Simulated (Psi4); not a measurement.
Single-point calculation of SiH4SO3

- system: SiH4SO3, SMILES O[Si](O)(O)S
- method: TPSSh/def2-SVP, RKS (Psi4 1.11)

The geometry comes from this level: PBE0-D4/def2-TZVP.

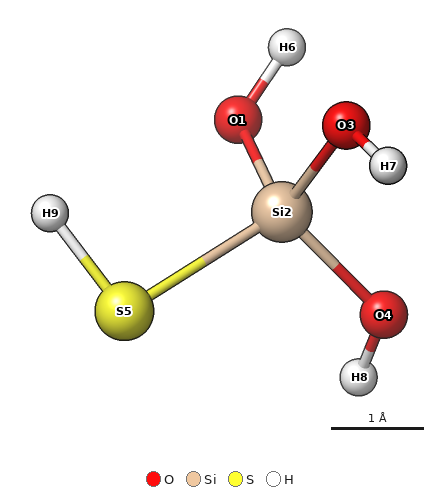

Fig. 1: The input geometry (ball-and-stick view, seen at a tilt; atoms are numbered from 1 in the order of the input). Bond lengths as drawn: H–O 0.96 Å, H–S 1.34 Å, O–Si 1.63 Å and S–Si 2.12 Å.

### The input (job.py)
```python
import psi4

psi4.set_memory(1600000000)
psi4.set_num_threads(1)
psi4.set_output_file('h4o3ssi.out', False)

mol = psi4.geometry("""
0 1
O     -1.134900     1.001300    -0.500000
Si    -0.027400    -0.095500    -0.026200
O      0.925800    -0.360400    -1.322200
O     -0.619400    -1.552500     0.417400
S      0.939000     0.696200     1.691100
H     -1.375400     0.981600    -1.428900
H      1.559500    -1.077100    -1.264900
H     -1.151300    -1.586800     1.214200
H      0.972600     1.946800     1.202400
units angstrom
symmetry c1
""")

psi4.set_options({
    'basis': 'def2-SVP',
    'scf_type': 'df',
    'level_shift': 0.5,
})

e = psi4.energy('TPSSH')
print('E =', round(e, 9))
for k, v in sorted(psi4.core.scalar_variables().items()):
    print(f'{k:45s} {v:18.10f}')
```

Command:
```bash
python job.py
```

### Output
```
Psi4 1.11 release

   => Loading Basis Set <=

    Name: DEF2-SVP
    Role: ORBITAL
    Keyword: BASIS

         ---------------------------------------------------------
                                   SCF
                              RKS Reference
                        1 Threads,   1525 MiB Core
         ---------------------------------------------------------

  ==> Geometry <==

    Molecular point group: c1
    Full point group: C1

    Geometry (in Angstrom), charge = 0, multiplicity = 1:

       Center              X                  Y                   Z               Mass
    ------------   -----------------  -----------------  -----------------  -----------------
         O           -1.277880900967     0.954207041863    -0.773174094948    15.994914619570
         SI          -0.170380900967    -0.142592958137    -0.299374094948    27.976926534650
         O            0.782819099033    -0.407492958137    -1.595374094948    15.994914619570
         O           -0.762380900967    -1.599592958137     0.144225905052    15.994914619570
         S            0.796019099033     0.649107041863     1.417925905052    31.972071174400
         H           -1.518380900967     0.934507041863    -1.702074094948     1.007825032230
         H            1.416519099033    -1.124192958137    -1.538074094948     1.007825032230
         H           -1.294280900967    -1.633892958137     0.941025905052     1.007825032230
         H            0.829619099033     1.899707041863     0.929225905052     1.007825032230

  Running in c1 symmetry.

  Rotational constants: A =      0.13285  B =      0.08055  C =      0.07658 [cm^-1]
  Rotational constants: A =   3982.78283  B =   2414.89950  C =   2295.92851 [MHz]
  Nuclear repulsion =  321.527113648032810

  Charge       = 0
  Multiplicity = 1
  Electrons    = 58
  Nalpha       = 29
  Nbeta        = 29

  ==> Algorithm <==

  SCF Algorithm Type is DF.
  DIIS enabled.
  MOM disabled.
  Fractional occupation disabled.
  Guess Type is SAD.
  Energy threshold   = 1.00e-06
  Density threshold  = 1.00e-06
  Integral threshold = 1.00e-12

  ==> Primary Basis <==

  Basis Set: DEF2-SVP
    Blend: DEF2-SVP
    Number of shells: 46
    Number of basis functions: 98
    Number of Cartesian functions: 103
    Spherical Harmonics?: true
    Max angular momentum: 2

  ==> DFT Potential <==

   => LibXC <=

    Version 7.1.2

   => Composite Functional: TPSSH <=

    TPSSh Hyb-GGA Exchange-Correlation Functional

    Deriv               =              1
    GGA                 =           TRUE
    Meta                =           TRUE

    Exchange Hybrid     =           TRUE
    MP2 Hybrid          =          FALSE

   => Exchange Functionals <=

    0.9000   Tao, Perdew, Staroverov & Scuseria

   => Exact (HF) Exchange <=

    0.1000               HF

   => Correlation Functionals <=

    1.0000   Tao, Perdew, Staroverov & Scuseria

   => LibXC Density Thresholds  <==

    XC_HYB_MGGA_XC_TPSSH:  1.00E-15

   => Molecular Quadrature <=

    Radial Scheme          =       TREUTLER
    Pruning Scheme         =           NONE
    Nuclear Scheme         =       TREUTLER

    Blocking Scheme        =         OCTREE
    BS radius alpha        =              1
    Pruning alpha          =              1
    Radial Points          =             75
    Spherical Points       =            302
    Total Points           =         193483
    Total Blocks           =           1503
    Max Points             =            255
    Max Functions          =             95
    Weights Tolerance      =       1.00E-15

   => Loading Basis Set <=

    Name: (DEF2-SVP AUX)
    Role: JKFIT
    Keyword: DF_BASIS_SCF

  ==> Integral Setup <==

  DFHelper Memory: AOs need 0.044 GiB; user supplied 0.126 GiB.
  SCF_SUBTYPE=INCORE selected. In-core MEM_DF algorithm will be used.
  Using in-core AOs.

  ==> MemDFJK: Density-Fitted J/K Matrices <==

    J tasked:                   Yes
    K tasked:                   Yes
    wK tasked:                   No
    Memory [MiB]:               128
    Algorithm:                 Core
    Schwarz Cutoff:           1E-12
    Mask sparsity (%):       1.7493
    Fitting Condition:        1E-10

   => Auxiliary Basis Set <=

  Basis Set: (DEF2-SVP AUX)
    Blend: DEF2-UNIVERSAL-JKFIT
    Number of shells: 175
    Number of basis functions: 559
    Number of Cartesian functions: 669
    Spherical Harmonics?: true
    Max angular momentum: 4

  Cached 100.0% of DFT collocation blocks in 0.992 [GiB].

  Minimum eigenvalue in the overlap matrix is 1.3673580109E-02.
  Reciprocal condition number of the overlap matrix is 3.1379513306E-03.
    Using symmetric orthogonalization.

  ==> Pre-Iterations <==

  SCF Guess: Superposition of Atomic Densities via on-the-fly atomic UHF (no occupation information).

   -------------------------
    Irrep   Nso     Nmo
   -------------------------
     A         98      98
   -------------------------
    Total      98      98
   -------------------------

  ==> Iterations <==

                           Total Energy        Delta E     RMS |[F,P]|

   @DF-RKS iter SAD:  -915.12865806700972   -9.15129e+02   0.00000e+00
   @DF-RKS iter   1:  -915.13895212979708   -1.02941e-02   1.09149e-02 ADIIS/DIIS/SHIFT
   @DF-RKS iter   2:  -915.39036247304273   -2.51410e-01   7.42851e-03 ADIIS/DIIS
   @DF-RKS iter   3:  -915.56250297451879   -1.72141e-01   7.52847e-04 ADIIS/DIIS
   @DF-RKS iter   4:  -915.56519693507948   -2.69396e-03   2.89610e-04 ADIIS/DIIS
   @DF-RKS iter   5:  -915.56552972718418   -3.32792e-04   4.21733e-05 DIIS
   @DF-RKS iter   6:  -915.56553712324592   -7.39606e-06   1.67204e-05 DIIS
   @DF-RKS iter   7:  -915.56553801108794   -8.87842e-07   5.24438e-06 DIIS
   @DF-RKS iter   8:  -915.56553813805942   -1.26971e-07   5.66131e-07 DIIS
  Energy and wave function converged.

  ==> Post-Iterations <==

   Electrons on quadrature grid:
      Ntotal   =   58.0000018867 ; deviation = 1.887e-06

    Orbital Energies [Eh]
    ---------------------

    Doubly Occupied:

       1A    -88.686467     2A    -66.047428     3A    -19.065264
       4A    -19.063978     5A    -19.063812     6A     -7.855440
       7A     -5.811583     8A     -5.807744     9A     -5.802625
      10A     -5.277125    11A     -3.629453    12A     -3.629075
      13A     -3.628879    14A     -0.994974    15A     -0.965097
      16A     -0.961108    17A     -0.707396    18A     -0.558122
      19A     -0.508625    20A     -0.502857    21A     -0.422090
      22A     -0.372980    23A     -0.353527    24A     -0.347055
      25A     -0.339547    26A     -0.315950    27A     -0.299863
      28A     -0.294529    29A     -0.246087

    Virtual:

      30A      0.021538    31A      0.034556    32A      0.068429
      33A      0.072533    34A      0.108175    35A      0.132873
      36A      0.136784    37A      0.185649    38A      0.249117
      39A      0.359060    40A      0.396134    41A      0.418819
      42A      0.436129    43A      0.441061    44A      0.476280
      45A      0.504086    46A      0.557367    47A      0.611621
      48A      0.620105    49A      0.632423    50A      0.642414
      51A      0.700858    52A      0.730804    53A      0.794010
      54A      0.810766    55A      0.825966    56A      0.845826
      57A      0.862479    58A      0.948231    59A      0.976377
      60A      0.990348    61A      1.033874    62A      1.041595
      63A      1.054272    64A      1.093560    65A      1.169092
      66A      1.189115    67A      1.203831    68A      1.250952
      69A      1.295251    70A      1.327182    71A      1.410717
      72A      1.463933    73A      1.472396    74A      1.492535
      75A      1.577900    76A      1.623403    77A      1.673439
      78A      1.701480    79A      1.725965    80A      2.210000
      81A      2.218999    82A      2.222625    83A      2.232384
      84A      2.617968    85A      2.693240    86A      2.801372
      87A      2.817001    88A      2.886830    89A      2.935088
      90A      2.952118    91A      2.957155    92A      2.978888
      93A      3.068354    94A      3.212087    95A      3.218714
      96A      3.685535    97A      3.710648    98A      3.720117

    Final Occupation by Irrep:
              A
    DOCC [    29 ]
    NA   [    29 ]
    NB   [    29 ]

  @DF-RKS Final Energy:  -915.56553813805942

   => Energetics <=

    Nuclear Repulsion Energy =            321.5271136480328096
    One-Electron Energy =               -1905.4158200280385245
    Two-Electron Energy =                 735.2674049512431793
    DFT Exchange-Correlation Energy =     -66.9442367092968738
    Empirical Dispersion Energy =           0.0000000000000000
    VV10 Nonlocal Energy =                  0.0000000000000000
    Total Energy =                       -915.5655381380594235

Computation Completed

Properties will be evaluated at   0.000000,   0.000000,   0.000000 [a0]

Properties computed using the SCF density matrix

 Multipole Moments:

 ------------------------------------------------------------------------------------
     Multipole            Electronic (a.u.)      Nuclear  (a.u.)        Total (a.u.)
 ------------------------------------------------------------------------------------

 L = 1.  Multiply by 2.5417464519 to convert [e a0] to [Debye]
 Dipole X            :          0.3690425           -0.5198490           -0.1508066
 Dipole Y            :         -0.2787841            0.0803293           -0.1984548
 Dipole Z            :          0.9542926           -1.2640331           -0.3097405
 Magnitude           :                                                    0.3975753

 ------------------------------------------------------------------------------------

	total time  =         10 seconds =       0.17 minutes
```

### Standard output
```
E = -915.565538138
CURRENT ENERGY                                   -915.5655381381
CURRENT REFERENCE ENERGY                         -915.5655381381
DD SOLVATION ENERGY                                 0.0000000000
DFT FUNCTIONAL TOTAL ENERGY                      -915.5655381381
DFT TOTAL ENERGY                                 -915.5655381381
DFT VV10 ENERGY                                     0.0000000000
DFT XC ENERGY                                     -66.9442367093
GRID ELECTRONS ALPHA                               29.0000009434
GRID ELECTRONS BETA                                29.0000009434
GRID ELECTRONS TOTAL                               58.0000018867
NUCLEAR REPULSION ENERGY                          321.5271136480
ONE-ELECTRON ENERGY                             -1905.4158200280
PCM POLARIZATION ENERGY                             0.0000000000
PE ENERGY                                           0.0000000000
SCF ITERATION ENERGY                             -915.5655381381
SCF ITERATIONS                                      8.0000000000
SCF TOTAL ENERGY                                 -915.5655381381
TWO-ELECTRON ENERGY                               735.2674049512
XC GRID RADIAL POINTS                              75.0000000000
XC GRID SPHERICAL POINTS                          302.0000000000
XC GRID TOTAL POINTS                           193483.0000000000
```

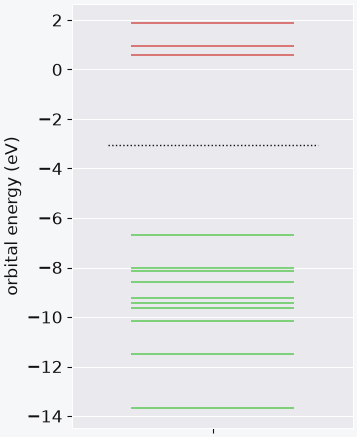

Fig. 2: Orbital energies near the frontier; the dotted line parts filled from empty levels, and levels within 0.02 eV of each other stand side by side. Highest filled −6.70 eV, lowest empty 0.59 eV, 7.29 eV apart.

### Results in brief

- outcome: converged
- total energy: −915.565538 hartree
- basis functions: 98
- HOMO: −6.70 eV
- LUMO: 0.59 eV
- dipole moment: 1.01 D
- hardware: 1 thread of Intel Xeon (Sapphire Rapids), 16 GiB of memory available, shared host
- wall time: 11 s
- peak memory: 1.3 GiB
